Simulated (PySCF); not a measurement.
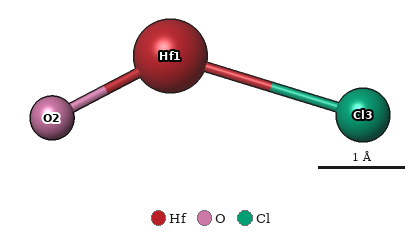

**Figure 1.** The structure as given in the input (ball-and-stick view, seen at an oblique angle; atoms are numbered from 1 in the order of the input). Sticks mark near contacts.

**HfClO: a changed input and its effect**

System: HfClO, charge +1.
Method of run A: RKS PBE0, Hf def2-SVP with ECP60, O def2-SVP, Cl def2-SVP; non-relativistic Hamiltonian with a scalar-relativistic core potential; density fitting (PySCF 2.14.0).

Text and figures count atoms from 1; the logs count them from 0 in places.

## The input, run A
```python
mol = gto.M(atom='''
Hf     0.00000     0.00000     0.00000
O      1.47250     0.00000     0.65900
Cl    -2.15610     0.00000     0.96490''',
    basis={'Hf': 'def2-SVP', 'O': 'def2-SVP', 'Cl': 'def2-SVP'},
    ecp={'Hf': 'def2-SVP'},
    charge=1, spin=0)
mf = dft.RKS(mol, xc='PBE0')
mf.grids.atom_grid = (50, 194)  # f atoms: at least (60, 302), unpruned
mf = mf.density_fit()  # Hf def2-universal-JKFIT, O def2-universal-JKFIT, Cl def2-universal-JKFIT
mf.conv_tol = 1e-08; mf.max_cycle = 55
mf.kernel(dm0)
```

The script is an equivalent of the set-up of the self-consistent field. The run itself was carried out by a driver, which started from the orbitals of the step before it where there was one and computed the further properties.

Launched with:
```bash
OMP_NUM_THREADS=2 python <driver script>
```

Hardware: 2 threads of Arm Neoverse V1, 24 GiB of memory available, shared host.

## Output (run A)
```
init E= -594.836886971948
  HOMO = -0.404147229477896  LUMO = -0.383017530893869  gap/eV = 0.57497
cycle= 1 E= -579.113398775464  delta_E= 15.7  |g|= 3.16  |ddm|=  4.2
cycle= 2 E= -543.037236961871  delta_E= 36.1  |g|= 8.72  |ddm|= 8.68
  HOMO = -0.646576414823109  LUMO = -0.223364420603246  gap/eV = 11.51618
cycle= 3 E= -581.389252898489  delta_E= -38.4  |g|= 2.32  |ddm|= 6.62
  HOMO = -0.327386351097063  LUMO = -0.306778379216004  gap/eV = 0.56077
cycle= 4 E= -578.449590086482  delta_E= 2.94  |g|= 3.82  |ddm|= 3.95
  HOMO = -0.522684003451702  LUMO = -0.313327705601087  gap/eV = 5.69688
cycle= 5 E= -582.684906186934  delta_E= -4.24  |g|= 0.419  |ddm|= 3.22
  HOMO = -0.527665109939669  LUMO = -0.359457654049078  gap/eV = 4.57716
cycle= 6 E= -582.743745625328  delta_E= -0.0588  |g|= 0.157  |ddm|= 0.715
  HOMO = -0.514143816538365  LUMO = -0.345998315452359  gap/eV = 4.57547
cycle= 7 E= -582.749396401077  delta_E= -0.00565  |g|= 0.0669  |ddm|= 0.165
  HOMO = -0.51991095458696  LUMO = -0.347020427012741  gap/eV = 4.70459
cycle= 8 E= -582.750042398343  delta_E= -0.000646  |g|= 0.0356  |ddm|= 0.0411
  HOMO = -0.520652056307911  LUMO = -0.346722292997725  gap/eV = 4.73287
cycle= 9 E= -582.750275702896  delta_E= -0.000233  |g|= 0.0119  |ddm|= 0.0184
  HOMO = -0.519957792918458  LUMO = -0.34637905758942  gap/eV = 4.72332
cycle= 10 E= -582.750305317868  delta_E= -2.96e-05  |g|= 0.00311  |ddm|= 0.00903
  HOMO = -0.519801276150985  LUMO = -0.346652985228466  gap/eV = 4.71160
cycle= 11 E= -582.750308010445  delta_E= -2.69e-06  |g|= 0.000381  |ddm|= 0.00325
  HOMO = -0.519717254161664  LUMO = -0.346664132231857  gap/eV = 4.70902
cycle= 12 E= -582.750308049139  delta_E= -3.87e-08  |g|= 9.15e-05  |ddm|= 0.000539
  HOMO = -0.519727716362706  LUMO = -0.346666411615915  gap/eV = 4.70924
cycle= 13 E= -582.750308052091  delta_E= -2.95e-09  |g|= 1.88e-05  |ddm|= 0.000153
  HOMO = -0.519728512460141  LUMO = -0.346664114898072  gap/eV = 4.70932
Extra cycle  E= -582.750308051739  delta_E= 3.52e-10  |g|= 4.86e-05  |ddm|= 5.51e-05
converged SCF energy = -582.750308051739
```

The input of run B differs as follows (lines with − go, lines with + come):
```diff
-Hf     0.00000     0.00000     0.00000
-O      1.47250     0.00000     0.65900
-Cl    -2.15610     0.00000     0.96490''',
+Hf     0.19258     0.00000    -0.27398
+O      1.50609     0.00000     0.82001
+Cl    -1.67988     0.00000     1.03478''',
```

Predict how the results change.

With the same method and basis, run B lies 17.7 kcal/mol lower. The HOMO goes from −14.14 to −14.24 eV. The LUMO goes from −9.43 to −9.34 eV. The SCF takes 12 iterations against 13.

## Output (run B)
```
init E= -594.848136204226
  HOMO = -0.403973133299032  LUMO = -0.398375259558636  gap/eV = 0.15233
cycle= 1 E= -579.516827050901  delta_E= 15.3  |g|= 2.97  |ddm|= 4.16
  HOMO = -0.538373202137011  LUMO = -0.530535672817554  gap/eV = 0.21327
cycle= 2 E= -558.671501223814  delta_E= 20.8  |g|= 6.59  |ddm|= 8.64
  HOMO = -0.670734053254538  LUMO = -0.230024516794146  gap/eV = 11.99232
cycle= 3 E= -581.355950824096  delta_E= -22.7  |g|= 2.37  |ddm|= 6.82
  HOMO = -0.368342189250972  LUMO = -0.335655150611461  gap/eV = 0.88946
cycle= 4 E= -581.299353851636  delta_E= 0.0566  |g|=  2.6  |ddm|= 3.09
  HOMO = -0.51535023738143  LUMO = -0.319523601600352  gap/eV = 5.32871
cycle= 5 E= -582.750888868926  delta_E= -1.45  |g|= 0.272  |ddm|= 1.67
  HOMO = -0.523896109543457  LUMO = -0.356197779622689  gap/eV = 4.56330
cycle= 6 E= -582.760342603576  delta_E= -0.00945  |g|= 0.28  |ddm|= 0.491
  HOMO = -0.517975255192558  LUMO = -0.342733815103211  gap/eV = 4.76856
cycle= 7 E= -582.776776937436  delta_E= -0.0164  |g|= 0.093  |ddm|= 0.187
  HOMO = -0.523009777340379  LUMO = -0.344322493097106  gap/eV = 4.86233
cycle= 8 E= -582.778440546839  delta_E= -0.00166  |g|= 0.0236  |ddm|= 0.0547
  HOMO = -0.523294946900801  LUMO = -0.343214983770263  gap/eV = 4.90023
cycle= 9 E= -582.778556570588  delta_E= -0.000116  |g|= 0.00633  |ddm|= 0.0157
  HOMO = -0.523516525322686  LUMO = -0.343166788657781  gap/eV = 4.90757
cycle= 10 E= -582.778565041972  delta_E= -8.47e-06  |g|= 0.00108  |ddm|= 0.00407
  HOMO = -0.523483374866576  LUMO = -0.343144012916734  gap/eV = 4.90728
cycle= 11 E= -582.778565297395  delta_E= -2.55e-07  |g|= 0.000151  |ddm|= 0.000792
  HOMO = -0.52348524550863  LUMO = -0.343158679239212  gap/eV = 4.90694
cycle= 12 E= -582.778565303763  delta_E= -6.37e-09  |g|= 6e-05  |ddm|= 0.000182
  HOMO = -0.523473078753001  LUMO = -0.343167731762929  gap/eV = 4.90636
Extra cycle  E= -582.778565298037  delta_E= 5.73e-09  |g|= 0.000178  |ddm|= 0.000178
converged SCF energy = -582.778565298037
```

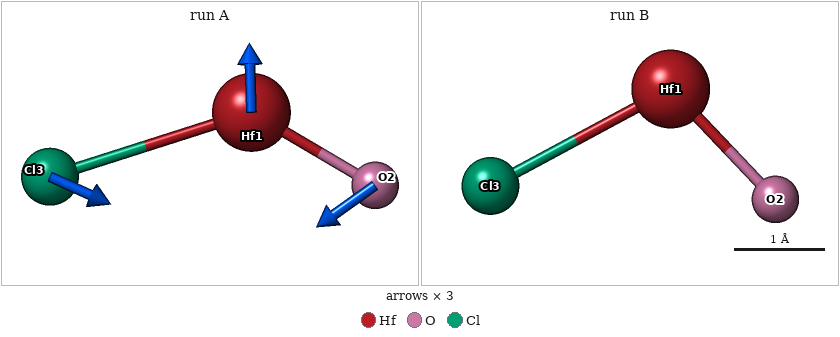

**Figure 2.** The two input geometries at one scale (ball-and-stick view, seen on its broad side). The blue arrows on the first give the shifts of the atoms after the best rigid fit, magnified 3 times. The atom that moves furthest after the best rigid fit is O2 (0.27 Å). By element the largest moves are O 0.27 Å, Hf 0.26 Å, Cl 0.25 Å. Among the contacts that change: Hf1–O2 1.613 → 1.709 Å, Hf1–Cl3 2.362 → 2.284 Å.

## The two runs side by side

| quantity | run A | run B |
| --- | --- | --- |
| outcome | converged | converged |
| total energy (hartree) | −582.750308 | −582.778565 |
| HOMO (eV) | −14.14 | −14.24 |
| LUMO (eV) | −9.43 | −9.34 |
| SCF iterations | 13 | 12 |
| basis functions | 64 | 64 |

Time and hardware: of two timed runs behind this (inputs of 3 atoms), the shorter took 0.5 s of wall time and the longer 1.3 s, on 2 threads of Arm Neoverse V1. The machines were shared with other jobs.
